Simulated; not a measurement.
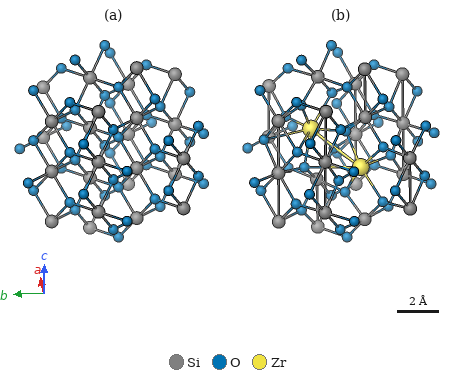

Left: perfect SiO2. Right: the same region with a pair of point defects, after relaxing the atoms in a supercell of 72 sites. A ball-and-stick model of the atoms within 5.2 Å of one point, seen from a free direction.

Method: DFT, PBEsol, PAW, plane waves. Set-up: plane-wave cutoff 420 eV; k-point mesh 1 × 1 × 1; mesh shifted by (0.25, 0.25, 0.25); no spin polarisation. Fermi-Dirac smearing of 0.01 eV. The axes drawn are those of the host's conventional cell.

Question: Which defect is it?

Answer: Two silicon atoms are replaced by zirconium, the two sites 3.3 Å apart.

The charge state of the cell is 0.

Question: What does the relaxation do around it?

Answer: One site: in the host the Si atom has 6 O at 1.77 to 1.81 Å; the Zr atom ends with 6 O at 1.92 to 2.09 Å. The other site: in the host the Si atom has 6 O at 1.77 to 1.81 Å; the Zr atom ends with 6 O at 1.91 to 2.07 Å. Of the host's atoms, an oxygen atom moves furthest from its site, by 0.38 Å. The Zr atom itself moves about 0.33 Å from where it was put, the exact value depending on how a shift of the host is counted. The Zr atom itself moves about 0.22 Å from where it was put, the exact value depending on how a shift of the host is counted.

Limits of the set-up: the periodic images lie only 8.0 Å apart, so the values are limited by the cell's size.

Run time: the PBEsol relaxation behind this (72 atoms in its input) needed 49 s of wall time on 7 threads of Arm Neoverse V2. The command was `dft run in.yaml --threads 7 --pin off --max-ram 13300MiB --runs-dir r --events-out ev --progress --plain`. The machine was shared with other jobs. The program was a development build.
